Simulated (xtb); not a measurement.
# GFN0-xTB run of BSiH4OF3 (SMILES F[B-](F)(F)[OH+][SiH3])

What is the vertical singlet–triplet gap of BSiH4OF3 at GFN0-xTB? 

The results are computed with xtb 6.7.1.

21 further runs of the same task are left out: 21 set aside as unsound or not needed.

## (1) The system as given

The species is BSiH4OF3 (10 atoms), meant as a singlet with charge 0. As SMILES, `F[B-](F)(F)[OH+][SiH3]`. Geometry: relaxed at PBE0-D4/def2-TZVP.

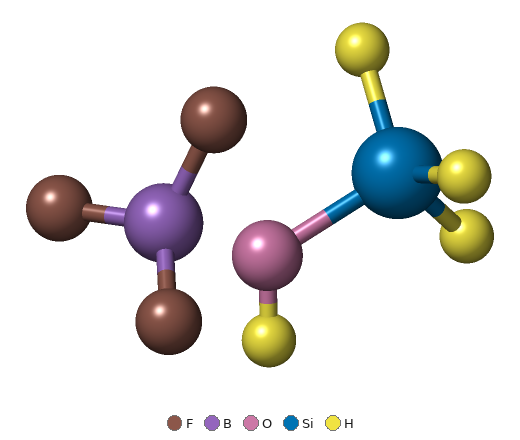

The structure, seen from a chosen angle (fluorine brown, boron purple, oxygen pink, silicon blue, hydrogen yellow).

## (2) Energy and forces at GFN0-xTB

start.xyz

```xyz
10
start
F     -1.226000    -1.852000    -1.084700
B     -0.122800    -1.082100    -1.072400
F      0.896500    -1.520800    -0.281100
F      0.242000    -0.564000    -2.268200
O     -0.585800     0.295600    -0.194600
Si     0.325100     0.812600     1.153700
H     -1.024100     0.954600    -0.741100
H      0.175700    -0.222200     2.189800
H     -0.324300     2.085700     1.546700
H      1.726700     1.041600     0.754800
```

On the command line:

```
xtb --grad --gfn 0 -- start.xyz > out.txt
```

The program printed:

```text
* xtb version 6.7.1
[...]
          :  # basis functions                  38          :
[...]
          :  # electrons                        38          :
[...]
 Zeroth order Hamiltonian       ...        0 min,  0.000 sec ( 12.224%)
[...]
         ::                     SUMMARY                     ::
         :::::::::::::::::::::::::::::::::::::::::::::::::::::
         :: total energy             -20.417834646571 Eh    ::
         :: gradient norm              0.066612023262 Eh/a0 ::
         :: HOMO-LUMO gap              5.494709037574 eV    ::
         ::.................................................::
         :: H0 energy                -20.386325000076 Eh    ::
         :: repulsion energy           0.119252598433 Eh    ::
         :: electrostat energy        -0.107498237208 Eh    ::
         :: -> Gsolv                   0.000000000000 Eh    ::
         ::    -> Gsasa                0.000000000000 Eh    ::
         ::    -> Gshift               0.000000000000 Eh    ::
         :: dispersion energy         -0.002334137935 Eh    ::
         :: short-range corr.         -0.040929869785 Eh    ::
         :: add. restraining           0.000000000000 Eh    ::
         :: total charge               0.000000000000 e     ::
         :::::::::::::::::::::::::::::::::::::::::::::::::::::
[...]
        19        2.0000           -0.4320730             -11.7573 (HOMO)
        20                         -0.2301462              -6.2626 (LUMO)
[...]
     #   Z          covCN         q      C6AA      α(0)
     1   9 F        0.722    -0.174    11.027     3.826
     2   5 B        2.828     0.271    29.657     8.873
     3   9 F        0.724    -0.191    11.194     3.855
     4   9 F        0.722    -0.182    11.113     3.841
     5   8 O        2.227    -0.431    21.227     6.236
     6  14 Si       3.522     0.556   137.632    21.859
     7   1 H        0.806     0.267     0.828     1.429
     8   1 H        0.916    -0.025     3.543     2.944
     9   1 H        0.913    -0.058     4.295     3.242
    10   1 H        0.915    -0.033     3.695     3.007
[...]
     #   Z sym  total        # sym  WBO       # sym  WBO       # sym  WBO
 ---------------------------------------------------------------------------
     1   9 F    0.882 --     2 B    0.824
     2   5 B    2.942 --     1 F    0.824     4 F    0.812     3 F    0.798
                             5 O    0.489
     3   9 F    0.899 --     2 B    0.798
     4   9 F    0.876 --     2 B    0.812
     5   8 O    2.535 --     6 Si   1.002     7 H    0.962     2 B    0.489
     6  14 Si   3.751 --     5 O    1.002     8 H    0.892    10 H    0.892
                             9 H    0.885
     7   1 H    0.979 --     5 O    0.962
     8   1 H    0.913 --     6 Si   0.892
     9   1 H    0.905 --     6 Si   0.885
    10   1 H    0.913 --     6 Si   0.892
 ---------------------------------------------------------------------------
[...]
          | TOTAL ENERGY              -20.417834646571 Eh   |
          | GRADIENT NORM               0.066612023262 Eh/α |
          | HOMO-LUMO GAP               5.494709037574 eV   |
           -------------------------------------------------
[...]
```

Standard error:

```text
normal termination of xtb
```

Wall time 0.043 s (1 thread of Intel Xeon Platinum 8259CL at 2.50GHz (Skylake/Cascade Lake), shared host).

## (3) The triplet, same level

struc.xyz

```xyz
10

F     -1.22600    -1.85200    -1.08470
B     -0.12280    -1.08210    -1.07240
F      0.89650    -1.52080    -0.28110
F      0.24200    -0.56400    -2.26820
O     -0.58580     0.29560    -0.19460
Si     0.32510     0.81260     1.15370
H     -1.02410     0.95460    -0.74110
H      0.17570    -0.22220     2.18980
H     -0.32430     2.08570     1.54670
H      1.72670     1.04160     0.75480
```

On the command line:

```
xtb struc.xyz --gfn 0 -u 2 --json --grad | tee out.txt
```

The program printed, cut to the lines that bear on the results:

```text
* xtb version 6.7.1
[...]
          :  # basis functions                  38          :
[...]
          :  # electrons                        38          :
[...]
 Zeroth order Hamiltonian       ...        0 min,  0.000 sec ( 13.052%)
[...]
         ::                     SUMMARY                     ::
         :::::::::::::::::::::::::::::::::::::::::::::::::::::
         :: total energy             -20.216048374460 Eh    ::
         :: gradient norm              0.115632400169 Eh/a0 ::
         :: HOMO-LUMO gap              0.229054348604 eV    ::
         ::.................................................::
         :: H0 energy                -20.184538727965 Eh    ::
         :: repulsion energy           0.119252598433 Eh    ::
         :: electrostat energy        -0.107498237208 Eh    ::
         :: -> Gsolv                   0.000000000000 Eh    ::
         ::    -> Gsasa                0.000000000000 Eh    ::
         ::    -> Gshift               0.000000000000 Eh    ::
         :: dispersion energy         -0.002334137935 Eh    ::
         :: short-range corr.         -0.040929869785 Eh    ::
         :: add. restraining           0.000000000000 Eh    ::
         :: total charge               0.000000000000 e     ::
         :::::::::::::::::::::::::::::::::::::::::::::::::::::
[...]
        20        0.9882           -0.2301462              -6.2626 (HOMO)
        21        0.0117           -0.2217286              -6.0335 (LUMO)
[...]
          | TOTAL ENERGY              -20.216048374460 Eh   |
          | GRADIENT NORM               0.115632400169 Eh/α |
          | HOMO-LUMO GAP               0.229054348604 eV   |
           -------------------------------------------------
[...]
```

Standard error:

```text
normal termination of xtb
```

Wall time 0.042 s (1 thread of Intel Xeon Platinum 8259CL at 2.50GHz (Skylake/Cascade Lake), shared host).

## (4) Results

At GFN0-xTB:

```
                                        quantity         value
                           singlet: total energy  -20.41783 Eh
                          singlet: dipole moment        5.33 D
                            singlet: HOMO energy     -11.76 eV
                            singlet: LUMO energy      -6.26 eV
                          singlet: HOMO–LUMO gap       5.49 eV
                      singlet: dispersion energy  -6.13 kJ/mol
               singlet: largest force on an atom    2.301 eV/Å
         singlet: mean polarisability (D4 model)    59.1 bohr³
                           triplet: total energy  -20.21605 Eh
                          triplet: dipole moment        6.92 D
            triplet: HOMO energy (partly filled)      -6.26 eV
                            triplet: LUMO energy      -6.03 eV
                      triplet: dispersion energy  -6.13 kJ/mol
               triplet: largest force on an atom    3.989 eV/Å
         triplet: mean polarisability (D4 model)    59.1 bohr³
vertical energy of the triplet above the singlet      5.491 eV
```

What this shows: The method runs without spin polarisation, so open shells lack the exchange term that lowers high spin: such gaps come out too high and can have the wrong sign. The largest force (singlet) is 2.30 eV/Å: the shape isn't a stationary point for this species at this level. At this shape the triplet lies 5.49 eV (530 kJ/mol) above the singlet.
